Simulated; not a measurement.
# NbSnS4: one candidate of a structure search

Aim: relax a trial structure of NbSnS4 and see where it ends, then test the end with a random kick.

Program: an electronic-structure code. Level of theory: DFT PBE, scalar-relativistic, plane waves, PAW. These are calculated values, not measurements.

1 further run of the same task is left out (set aside as unsound or not needed).

## Step 1: Starting point

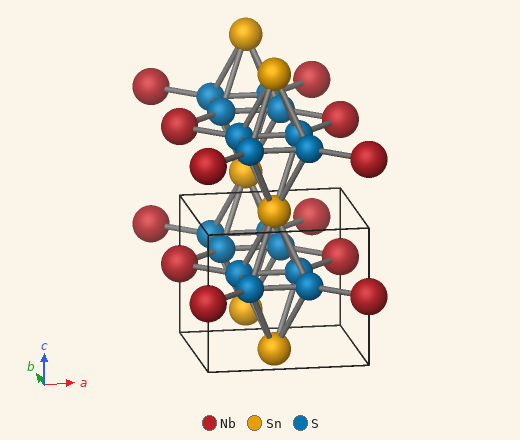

Start, viewed slightly off an axis; niobium red, tin amber, sulfur blue. 1×2×2 cells are drawn. Atoms on the faces are drawn again on the opposite ones.

As a file:

```
Nb Sn S
1.0
     5.67194    0.00000    0.00000
     0.00000    5.67194    0.00000
     0.00000    0.00000    4.92419
Nb Sn S
1 1 4
Direct
  0.00000 0.00000 0.50000
  0.50000 0.50000 0.00000
  0.68488 0.68488 0.50000
  0.31512 0.31512 0.50000
  0.31512 0.68488 0.50000
  0.68488 0.31512 0.50000
```

A structure generator made this guess: random cell by space group and Wyckoff sites (P4/mmm, No. 123). Lengths come from tabulated atomic sizes and are only a guess.

## Step 2: A first look at the guess

input.yaml

```yaml
crystal:
  lattice:
    - [5.67193926, 0.0, 0.0]
    - [0.0, 5.67193926, 0.0]
    - [0.0, 0.0, 4.92418532]
  atoms:
    - { symbol: Nb, position: [0.0, 0.0, 0.5] }
    - { symbol: Sn, position: [0.5, 0.5, 0.0] }
    - { symbol: S, position: [0.68488278, 0.68488278, 0.5] }
    - { symbol: S, position: [0.31511722, 0.31511722, 0.5] }
    - { symbol: S, position: [0.31511722, 0.68488278, 0.5] }
    - { symbol: S, position: [0.68488278, 0.31511722, 0.5] }
basis:
  ecutwfc: 420
kpoints:
  mp_grid: { grid: [4, 4, 4] }
hamiltonian:
  xc: pbe
scf:
  occupations: { method: gaussian, width: 0.1 }
  lower_state_search: "off"
output:
  forces: true
  stress: true
  eigenvalues: true
```

Started as:

```console
$ dft run input.yaml --threads 1 --pin off --max-ram 2560MiB --backend cpu --events-out ev --progress --plain --runs-dir out
```

The program printed, shortened:

```text
Warning: RAYON_NUM_THREADS=1 ignored (pool sized by the plan → 1); use --threads N
[...]
Pseudopotentials: kind: paw
Pseudopotential: Nb, paw, valence charge 13, recommended cutoff 420 eV (normal), Nb.paw
Pseudopotential: Sn, paw, valence charge 14, recommended cutoff 420 eV (normal), Sn.paw
Pseudopotential: S, paw, valence charge 6, recommended cutoff 420 eV (normal), S.paw
Functional definition: PBE
[...]
Crystal: 6 atoms, lattice volume = 158.415 Å³
Basis set: ecut = 420 eV, 3077 PW (Γ), exchange–correlation on 80×80×72 points (8 copies of the dense FFT grid, shifted against one another)
Bands: 32, of which v1, the nominal top of the filled ones, is band 26 counted from 1 (25 counted from 0)
Symmetry: 16 space group operations
[...]
SCF converged after 9 iterations
Free energy (F): -14179.243313 eV
[...]
E sigma→0 (E₀):  -14179.224107 eV
Entropy (-TS):   -0.038412 eV (-6.402 meV/atom)
Fermi energy:    7.047955 eV
[...]
--- Forces (eV/Å), atoms counted from 1 ---
  atom   1  Nb    -0.00000000     0.00000000     0.00000000
  atom   2  Sn     0.00000000     0.00000000     0.00000000
  atom   3  S      4.23393289     4.23393289     0.00000000
  atom   4  S     -4.23393289    -4.23393289     0.00000000
  atom   5  S     -4.23393289     4.23393289     0.00000000
  atom   6  S      4.23393289    -4.23393289     0.00000000
[...]
--- Stress (GPa, compression-positive) ---
        7.229210       0.000000       0.000000
        0.000000       7.229210       0.000000
        0.000000       0.000000       4.852156
  P = ⅓ Tr σ = 6.4369 GPa (64.369 kbar)
--- Band table (eV; the first three rows and the last of 18) ---
[...]
```

Run time: 5.9 s. Hardware: 1 thread of AMD EPYC 7R43 (Zen 3), shared host; peak memory 0.48 GiB.

Read-out: pressure 6.4 GPa, largest force 5.99 eV/Å, gap on this mesh none (metal). A cheap, loose relaxation comes first.

## Step 3: A loose first relaxation

Edit input.yaml of step 2 so:

```diff
@@ -25 +25,9 @@
   eigenvalues: true
+  populations: true
+magnetization:
+  spin_polarized: true
+relax:
+  adjacent_minimum: "off"
+  f_tol: 0.04
+  max_steps: 70
+  cell: { stress_tol: 0.4 }
```

Started as:

```console
$ dft run input.yaml --threads 1 --pin off --max-ram 2560MiB --backend cpu --events-out ev --progress --plain --runs-dir out
```

The program printed:

```text
Warning: RAYON_NUM_THREADS=1 ignored (pool sized by the plan → 1); use --threads N
band count auto-derived: 33 (N_el = 51.0; filled up to band 26; 32 by the electrons, moments and atoms)
Engine: dft, x86_64-unknown-linux-gnu
Pseudopotentials: kind: paw
Pseudopotential: Nb, paw, valence charge 13, recommended cutoff 420 eV (normal), Nb.paw
Pseudopotential: Sn, paw, valence charge 14, recommended cutoff 420 eV (normal), Sn.paw
Pseudopotential: S, paw, valence charge 6, recommended cutoff 420 eV (normal), S.paw
Functional definition: PBE
  parameter kappa = 0.804
  parameter beta = 0.06672455060314922
  exchange = pbe_x(kappa = kappa, mu = beta*pi^2/3)
  correlation = pbe_c(beta = beta)
Crystal: 6 atoms, lattice volume = 158.415 Å³
Basis set: ecut = 420 eV, 3077 PW (Γ), exchange–correlation on 80×80×72 points (8 copies of the dense FFT grid, shifted against one another)
Bands: 33, of which v1, the nominal top of the filled ones, is band 26 counted from 1 (25 counted from 0)
Symmetry: 16 space group operations
Space group: P4/mmm (ITA 123), of the structure as read, at distance tolerance 5.4e-5 Å
k-points: 18 of 64
Non-local potential: Nb, projectors of the file, l = 0: 3, l = 1: 2, l = 2: 2, l = 3: 1
Non-local potential: Sn, projectors of the file, l = 0: 2, l = 1: 2, l = 2: 2, l = 3: 2
Non-local potential: S, projectors of the file, l = 0: 2, l = 1: 2, l = 2: 2
PAW form: soft (Blöchl's): semilocal exchange-correlation on the pseudo side does not see the compensation charge
PAW one-centre angular grid: Nb, 590 points (default); XC on 64 Gauss nodes
PAW one-centre angular grid: Sn, 590 points (default); XC on 64 Gauss nodes
PAW one-centre angular grid: S, 110 points (default); XC on 64 Gauss nodes
Initial density: superposition of atomic densities (chi_scale 0.1, normalization cell, long waves kept (reshape's long-wave potential 0.04 eV rms))
Initial wavefunctions: pseudopotential atomic-orbital guess
Functional: x = pbe(κ = 0.804, μ = 0.2195149727645171), c = pbe(β = 0.06672455060314922)
SCF iter   1: F=—  HF=-14181.353354 eV  |F-HF|=—  |Δ(HF+E_count)|=         —  Δρ=3.23e-2 (↑3.23e-2 ↓3.23e-2)  dr2=2.50e1  dr2_m=0.00e0  M=0.000 μB ∫|m|=0.000 μB  β_m=0.30  ethr=3.10e-3  ⟨swp⟩=7.3  Hψ=2596  notcnv=0
preconditioner: auto → Kerker (q_TF=auto, 2.259 Å⁻¹)  [metal: Δε(μ)=0.010 eV  Ē_g=8.113 eV  σ=0.100 eV  W_gap=0.06  n_scr=30 (ndim 8)  ℏωp=16.9 eV  f_vac=0.092  D(μ)=8.79/eV (n_scr^D=84)]
spin=Collinear: Kerker preconditioning applied to the charge; magnetization (m = ρ↑ − ρ↓) channel mixes plain (no charge-response kernel on spin).
SCF iter   2: F=—  HF=-14179.563252 eV  |F-HF|=—  |Δ(HF+E_count)|=    1.79e0  Δρ=1.16e-2 (↑1.16e-2 ↓1.16e-2)  dr2=1.25e0  dr2_m=0.00e0  M=0.000 μB ∫|m|=0.000 μB  β_m=0.30  ethr=3.10e-3  ⟨swp⟩=3.1  Hψ=1086  notcnv=0  defer=28
SCF iter   3: F=—  HF=-14175.359355 eV  |F-HF|=—  |Δ(HF+E_count)|=    4.20e0  Δρ=4.03e-2 (↑4.03e-2 ↓3.64e-2)  dr2=1.21e0  dr2_m=2.02e0  M=6.389 μB ∫|m|=6.389 μB  ethr=2.46e-3  ⟨swp⟩=2.1  Hψ=773  notcnv=0  defer=22
Mixer restart at iter 3: flushing history
SCF iter   4: F=—  HF=-14179.112857 eV  |F-HF|=—  |Δ(HF+E_count)|=         —  Δρ=1.65e-2 (↑1.65e-2 ↓1.58e-2)  dr2=9.15e-1  dr2_m=2.94e-1  M=3.402 μB ∫|m|=3.437 μB  β_m=0.30  ethr=2.37e-3  ⟨swp⟩=3.9  Hψ=2707  notcnv=0  defer=43
SCF iter   5: F=—  HF=-14179.213311 eV  |F-HF|=—  |Δ(HF+E_count)|=   1.00e-1  Δρ=1.24e-2 (↑1.24e-2 ↓1.21e-2)  dr2=4.01e-1  dr2_m=1.75e-1  M=3.230 μB ∫|m|=3.269 μB  β_m=0.65  ethr=1.79e-3  ⟨swp⟩=1.9  Hψ=1569  notcnv=0  defer=39
SCF iter   6: F=—  HF=-14179.399831 eV  |F-HF|=—  |Δ(HF+E_count)|=   1.87e-1  Δρ=3.67e-3 (↑3.22e-3 ↓3.67e-3)  dr2=5.87e-2  dr2_m=1.28e-2  M=2.578 μB ∫|m|=2.682 μB  β_m=0.66  ethr=7.85e-4  ⟨swp⟩=2.0  Hψ=1841  notcnv=0  defer=42
SCF iter   7: F=—  HF=-14179.423044 eV  |F-HF|=—  |Δ(HF+E_count)|=   2.32e-2  Δρ=1.60e-3 (↑1.57e-3 ↓1.60e-3)  dr2=7.78e-3  dr2_m=2.20e-3  M=2.294 μB ∫|m|=2.482 μB  β_m=0.83  ethr=1.15e-4  ⟨swp⟩=2.4  Hψ=1664  notcnv=0  defer=42
SCF iter   8: F=—  HF=-14179.431591 eV  |F-HF|=—  |Δ(HF+E_count)|=   8.55e-3  Δρ=8.54e-4 (↑8.54e-4 ↓3.79e-4)  dr2=6.09e-3  dr2_m=2.90e-4  M=2.161 μB ∫|m|=2.504 μB  β_m=0.84  ethr=1.53e-5  ⟨swp⟩=2.0  Hψ=2078  notcnv=0  defer=41
SCF iter   9: F=—  HF=-14179.432260 eV  |F-HF|=—  |Δ(HF+E_count)|=   6.69e-4  Δρ=4.31e-4 (↑4.31e-4 ↓2.58e-4)  dr2=9.98e-4  dr2_m=1.22e-4  M=2.141 μB ∫|m|=2.513 μB  β_m=0.92  ethr=1.19e-5  ⟨swp⟩=1.6  Hψ=1287  notcnv=0  defer=42
SCF iter  10: F=—  HF=-14179.432990 eV  |F-HF|=—  |Δ(HF+E_count)|=   7.30e-4  Δρ=1.48e-4 (↑1.48e-4 ↓9.80e-5)  dr2=1.54e-4  dr2_m=1.19e-5  M=2.135 μB ∫|m|=2.527 μB  β_m=0.96  ethr=1.96e-6  ⟨swp⟩=2.0  Hψ=1550  notcnv=0  defer=43
SCF iter  11: F=—  HF=-14179.433188 eV  |F-HF|=—  |Δ(HF+E_count)|=   1.98e-4  Δρ=6.56e-5 (↑6.56e-5 ↓3.36e-5)  dr2=4.32e-5  dr2_m=1.04e-6  M=2.125 μB ∫|m|=2.539 μB  β_m=0.98  ethr=3.02e-7  ⟨swp⟩=2.3  Hψ=1987  notcnv=0  defer=44
SCF iter  12: F=—  HF=-14179.433208 eV  |F-HF|=—  |Δ(HF+E_count)|=   2.07e-5  Δρ=2.19e-5 (↑2.19e-5 ↓2.00e-5)  dr2=1.85e-6  dr2_m=3.93e-7  M=2.123 μB ∫|m|=2.542 μB  β_m=0.99  ethr=8.46e-8  ⟨swp⟩=2.0  Hψ=1752  notcnv=0  defer=44
SCF iter  13: F=—  HF=-14179.433213 eV  |F-HF|=—  |Δ(HF+E_count)|=   4.10e-6  Δρ=1.50e-5 (↑1.50e-5 ↓7.32e-6)  dr2=1.19e-6  dr2_m=1.33e-7  M=2.124 μB ∫|m|=2.541 μB  β_m=0.99  ethr=3.64e-9  ⟨swp⟩=2.1  Hψ=1928  notcnv=0  defer=44
SCF iter  14: F=—  HF=-14179.433214 eV  |F-HF|=—  |Δ(HF+E_count)|=   1.21e-6  Δρ=5.72e-6 (↑5.72e-6 ↓2.22e-6)  dr2=1.69e-7  dr2_m=1.55e-8  M=2.125 μB ∫|m|=2.540 μB  β_m=1.00  ethr=2.33e-9  ⟨swp⟩=2.0  Hψ=1714  notcnv=0  defer=44
iter 15 did not close the SCF: its close was put off until two iterations running show no level that it waits for move by more than its bar (scf_convergence_deferred on its scf_iter line)
SCF iter  15: F=-14179.433214 eV  HF=-14179.433214 eV  |F-HF|=1.49e-8  |Δ(HF+E_count)|=   8.49e-8  Δρ=2.03e-6 (↑2.03e-6 ↓1.27e-6)  dr2=2.63e-8  dr2_m=1.73e-9  M=2.125 μB ∫|m|=2.540 μB  β_m=0.99  ethr=1.96e-10  ⟨swp⟩=9.3  Hψ=4826  notcnv=0
iter 16 did not close the SCF: its close was put off until two iterations running show no level that it waits for move by more than its bar (scf_convergence_deferred on its scf_iter line)
SCF iter  16: F=-14179.433214 eV  HF=-14179.433214 eV  |F-HF|=1.15e-9  |Δ(HF+E_count)|=   3.35e-9  Δρ=6.07e-7 (↑6.07e-7 ↓3.91e-7)  dr2=2.98e-9  dr2_m=1.27e-10  M=2.125 μB ∫|m|=2.540 μB  β_m=0.95  ethr=5.16e-11  ⟨swp⟩=1.9  Hψ=3414  notcnv=0
SCF iter  17: F=-14179.433214 eV  HF=-14179.433214 eV  |F-HF|=1.49e-10  |Δ(HF+E_count)|=  7.09e-10  Δρ=1.76e-7 (↑1.76e-7 ↓1.34e-7)  dr2=3.72e-10  dr2_m=8.40e-12  M=2.125 μB ∫|m|=2.540 μB  ethr=5.85e-12  ⟨swp⟩=1.1  Hψ=2907  notcnv=0
the search or the solves at the SCF's close seem to have found levels that the self-consistency loop had missed (the run counts 1). By its estimate they hold under 1e-12 electrons; where the run keeps them, the occupations were computed again with them
SCF 1 converged in 17 iterations: F = -14179.433214 eV  dr2 = 3.72e-10
relax step   1: F+E_penalty+E_count = -14179.43321383 eV  Δ(F+E_penalty+E_count) = +0.000e0 eV  max|allowed force component| = 4.006e0 eV/Å  Δτ_max = 0.0000 Å  P = +8.012 GPa  Ω = 158.415 Å³  (17 SCF iters, dr2 threshold 1.00e-7 eV, accepted)
[... from here on, the SCF cycles and remarks between the steps are left out ...]
relax step   2: F+E_penalty+E_count = -14181.44011055 eV  Δ(F+E_penalty+E_count) = -2.007e0 eV  max|allowed force component| = 1.646e0 eV/Å  Δτ_max = 0.1291 Å  P = +4.811 GPa  Ω = 162.522 Å³  energy of the carried Pulay correction = -4.856e-4 eV  (12 SCF iters, dr2 threshold 6.00e-7 eV, accepted)
relax step   3: F+E_penalty+E_count = -14182.43263791 eV  Δ(F+E_penalty+E_count) = -9.925e-1 eV  max|allowed force component| = 1.080e0 eV/Å  Δτ_max = 0.0797 Å  P = +3.846 GPa  Ω = 166.709 Å³  energy of the carried Pulay correction = -9.682e-4 eV  (18 SCF iters, dr2 threshold 6.00e-7 eV, accepted)
relax step   4: F+E_penalty+E_count = -14183.70116918 eV  Δ(F+E_penalty+E_count) = -1.269e0 eV  max|allowed force component| = 9.545e-2 eV/Å  Δτ_max = 0.1195 Å  P = +1.486 GPa  Ω = 173.494 Å³  energy of the carried Pulay correction = -1.724e-3 eV  (10 SCF iters, dr2 threshold 6.00e-7 eV, accepted)
relax step   5: F+E_penalty+E_count = -14184.16999559 eV  Δ(F+E_penalty+E_count) = -4.688e-1 eV  max|allowed force component| = 2.579e-1 eV/Å  Δτ_max = 0.0297 Å  P = -1.021 GPa  Ω = 174.819 Å³  energy of the carried Pulay correction = -1.869e-3 eV  (12 SCF iters, dr2 threshold 6.00e-7 eV, accepted)
relax step   6: F+E_penalty+E_count = -14184.45136763 eV  Δ(F+E_penalty+E_count) = -2.814e-1 eV  max|allowed force component| = 6.761e-2 eV/Å  Δτ_max = 0.0476 Å  P = -0.570 GPa  Ω = 169.877 Å³  energy of the carried Pulay correction = -1.325e-3 eV  (13 SCF iters, dr2 threshold 6.00e-7 eV, accepted)
relax step   7: F+E_penalty+E_count = -14184.64835766 eV  Δ(F+E_penalty+E_count) = -1.970e-1 eV  max|allowed force component| = 8.237e-2 eV/Å  Δτ_max = 0.0130 Å  P = -0.777 GPa  Ω = 164.104 Å³  energy of the carried Pulay correction = -6.695e-4 eV  (11 SCF iters, dr2 threshold 6.00e-7 eV, accepted)
relax step   8: F+E_penalty+E_count = -14184.74411610 eV  Δ(F+E_penalty+E_count) = -9.576e-2 eV  max|allowed force component| = 1.680e-3 eV/Å  Δτ_max = 0.0254 Å  P = +0.154 GPa  Ω = 156.917 Å³  energy of the carried Pulay correction = +1.803e-4 eV  (14 SCF iters, dr2 threshold 6.00e-7 eV, accepted)
relax step   9: F+E_penalty+E_count = -14184.75203887 eV  Δ(F+E_penalty+E_count) = -7.923e-3 eV  max|allowed force component| = 3.403e-4 eV/Å  Δτ_max = 0.0000 Å  P = +0.220 GPa  Ω = 156.917 Å³  stress off target by 4.58e-1 GPa  SCF on the basis re-selected at this cell (its energy is not comparable with the rows above)  (8 SCF iters)
relax step  10: F+E_penalty+E_count = -14184.75443012 eV  Δ(F+E_penalty+E_count) = -2.391e-3 eV  max|allowed force component| = 9.638e-3 eV/Å  Δτ_max = 0.0051 Å  P = +0.170 GPa  Ω = 156.230 Å³  energy of the carried Pulay correction = +6.776e-5 eV  (15 SCF iters, dr2 threshold 5.25e-7 eV, accepted)
relax step  11: F+E_penalty+E_count = -14184.75437885 eV  Δ(F+E_penalty+E_count) = +5.126e-5 eV  max|allowed force component| = 9.666e-3 eV/Å  Δτ_max = 0.0000 Å  P = +0.170 GPa  Ω = 156.230 Å³  stress off target by 2.24e-1 GPa  SCF on the basis re-selected at this cell (its energy is not comparable with the rows above)  (6 SCF iters)
basis re-selected at this cell: Δ(F+E_penalty+E_count) = +5.126e-5 eV, ΔP = -0.000 GPa vs the last step (what re-selecting the basis moved, of the pressure what is left beyond the Pulay correction that the steps carried, after the strain that the cell walked since its last selection, with what the two solves' SCF thresholds leave and, on support functions, any second-order correction that the steps lacked; it is no measure of the basis error at this ecutwfc). This SCF's stress stands 2.24e-1 GPa from its target on what of the cell is left free (relax.cell.stress_tol is 4.00e-1 GPa) and its largest allowed force component is 9.67e-3 eV/Å (relax.f_tol is 4.00e-2 eV/Å): within both. The SCF that opened basis_selection 3 on the relax_step rows held site moments apart from the step before it or from the last such SCF, and the relaxation stands in the state that it held: that need not be the state that the run set out in. Its row bears moments_apart
SCF converged after 6 iterations
Magnetization: -0.0002 μB (25.4999 up, 25.5001 down)
Absolute magnetization: 0.0009 μB (∫|ρ↑−ρ↓|, with the PAW one-centre terms)
Spin contamination: 0.0000 ħ² per cell (⟨S²⟩ above its minimum at these occupations)
Per-site moments (μB) at R_I (Å): [(-0.0002563919864120961, 0.9690567360962434), (-3.839384780814245e-6, 1.1942437601633413), (6.39921391935811e-5, 0.9690567360962442), (6.399213919359763e-5, 0.9690567360962434), (6.399213919359653e-5, 0.9690567360962437), (6.399213919359241e-5, 0.9690567360962437)]
Free energy (F): -14184.754379 eV
Harris-Foulkes:  -14184.754379 eV  (|F-HF|=6.00e-11)
Internal energy: -14184.725182 eV  (E = F + TS)
E sigma→0 (E₀):  -14184.739781 eV
Entropy (-TS):   -0.029197 eV (-4.866 meV/atom)
Fermi energy:    5.752299 eV
--- Per-component energies (eV) ---
  E_band       = -388.350847
  E_kinetic    = 998.181217
  E_local      = -3154.438548  (includes V_loc(G=0)·N_el)
  E_nonlocal   = 200.969213
  E_hartree    = 1347.820364
  E_xc         = -942.088642
  E_vxc        = -652.152212  (∫ρ·V_xc dr)
  E_paw        = -9607.100012  (= ΣΔE_a)
  E_vpaw       = -476.551479  (= ΣTr[D̂ρ^β])
  E_aug_tail   = 0.000013  (compensation charges beyond the density's cutoff)
  E_ewald      = -3028.068787
  E_smearing   = -0.029197  (= −TS)
  E_closure    = -0.000000  (closes the sum)
  Σ components = -14184.754379   (vs F -14184.754379, Δ=0.00e0)
--- Forces (eV/Å), atoms counted from 1 ---
  atom   1  Nb     0.00000000     0.00000000     0.00000000
  atom   2  Sn     0.00000000     0.00000000     0.00000000
  atom   3  S      0.00966568     0.00966568     0.00000000
  atom   4  S     -0.00966568    -0.00966568     0.00000000
  atom   5  S     -0.00966568     0.00966568     0.00000000
  atom   6  S      0.00966568    -0.00966568     0.00000000
  max |Σ_I F_I| component: 6.94e-18 eV/Å
--- Stress (GPa, compression-positive) ---
        0.143377       0.000000       0.000000
        0.000000       0.143377       0.000000
        0.000000       0.000000       0.223767
  P = ⅓ Tr σ = 0.1702 GPa (1.702 kbar)
--- Band table (eV; the first three rows and the last of 36) ---
  k-point 0 ↑: bands = ["-49.8178", "-25.9044", "-25.9044", "-25.9026", "-15.6397", "-15.6073", "-15.6056", "-15.6056", "-15.5975", "-7.6744", "-6.2272", "-6.2272", "-5.8295", "-1.7480", "1.3649", "2.0990", "2.0990", "2.8330", "3.4637", "3.9559", "3.9559", "4.0884", "4.6093", "5.3268", "5.5269", "5.5269", "6.6436", "6.7019", "7.4333", "7.4333", "9.2888", "9.2888", "9.7658"]
[... 3 lines left out ...]
--- Relaxed structure (9 steps of the walk, 9 accepted, 2 SCFs on fresh bases) ---
  F+E_penalty+E_count = -14184.75437885 eV   max|allowed force component| = 9.666e-3 eV/Å   (the final SCF, on the basis selected at the relaxed cell)
  cell:  # Å, volume = 156.2299 Å³
    - [6.410603988954903, 8.075440180328021e-34, 0.0]
    - [6.056580135246017e-34, 6.410603988954903, 0.0]
    - [0.0, 0.0, 3.8015981380507338]
  atoms:
    - { symbol: Nb, position: [2.7143574963625646e-18, 3.313300230301738e-19, 0.49999999999999994] }
    - { symbol: Sn, position: [0.49999999999999994, 0.49999999999999994, 0.0] }
    - { symbol: S, position: [0.740873812947853, 0.740873812947853, 0.49999999999999994] }
    - { symbol: S, position: [0.25912618705214685, 0.25912618705214685, 0.49999999999999994] }
    - { symbol: S, position: [0.25912618705214685, 0.740873812947853, 0.49999999999999994] }
    - { symbol: S, position: [0.740873812947853, 0.25912618705214685, 0.49999999999999994] }
--- Löwdin populations: 6 sites ---
  site symbol       q [e]    m [muB]
     0     Nb     12.5162    -0.0005
     1     Sn     13.4003    -0.0000
     2      S      6.2073     0.0001
     3      S      6.2073     0.0001
     4      S      6.2073     0.0001
     5      S      6.2073     0.0001
  spilling = 0.004987 (of n_electrons = 51.000000)
```

Wall time 3.3 min (1 thread of AMD EPYC 7R43 (Zen 3), shared host); peak memory 0.58 GiB.

The steps of the relaxation:

| step | energy from step 1 (eV/cell) | largest force component (eV/Å) | pressure (GPa) | volume (Å³) |
| --- | --- | --- | --- | --- |
| 1 | 0.0000 | 4.0059 | 8.01 | 158.42 |
| 2 | -2.0069 | 1.6463 | 4.81 | 162.52 |
| 3 | -2.9994 | 1.0795 | 3.85 | 166.71 |
| 4 | -4.2680 | 0.0955 | 1.49 | 173.49 |
| 5 | -4.7368 | 0.2579 | -1.02 | 174.82 |
| 6 | -5.0182 | 0.0676 | -0.57 | 169.88 |
| 7 | -5.2151 | 0.0824 | -0.78 | 164.10 |
| 8 | -5.3109 | 0.0017 | 0.15 | 156.92 |
| 9 | -5.3188 | 0.0003 | 0.22 | 156.92 |
| 10 | -5.3212 | 0.0096 | 0.17 | 156.23 |
| 11 | -5.3212 | 0.0097 | 0.17 | 156.23 |

Step 1 is the start. Steps 9, 11 each repeat the geometry before them on a plane-wave basis chosen anew, so the energy can jump there without any move.

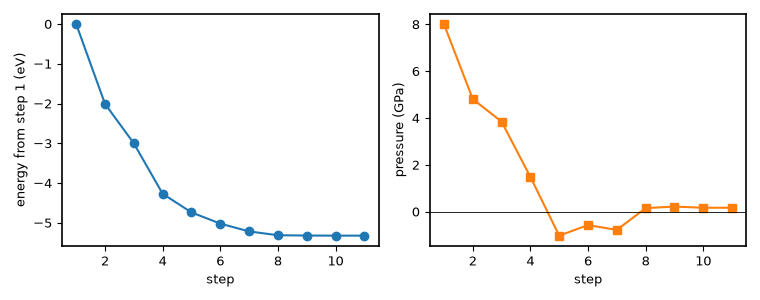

Energy and pressure along the relaxation.

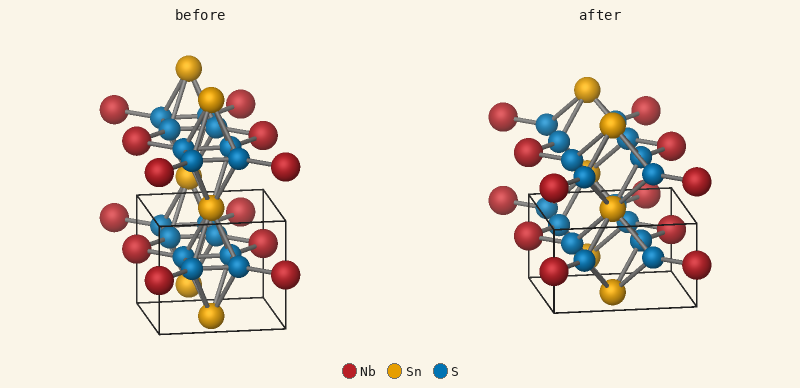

The structure before (left) and after (right) the relaxation, drawn at the same scale.

|  | before | after | change |
| --- | --- | --- | --- |
| a (Å) | 5.672 | 6.411 | +13.0 % |
| b (Å) | 5.672 | 6.411 | +13.0 % |
| c (Å) | 4.924 | 3.802 | -22.8 % |
| volume (Å³/atom) | 26.40 | 26.04 | -1.4 % |
| shortest distance (Å) | 2.097 | 2.349 | +12.0 % |
| space group (0.01 Å) | P4/mmm | P4/mmm | same |

Forces and stress were held to the start's 16 operations: a distortion of lower symmetry was not tested.

Per atom:

```csv
atom,Löwdin electrons
Nb1,12.52
Sn2,13.40
S3,6.21
S4,6.21
S5,6.21
S6,6.21
```

The Löwdin counts miss 0.25 of the 51 electrons, which the atomic orbitals do not span, so they are no charges.

(Part 1 of 3 ends here.)
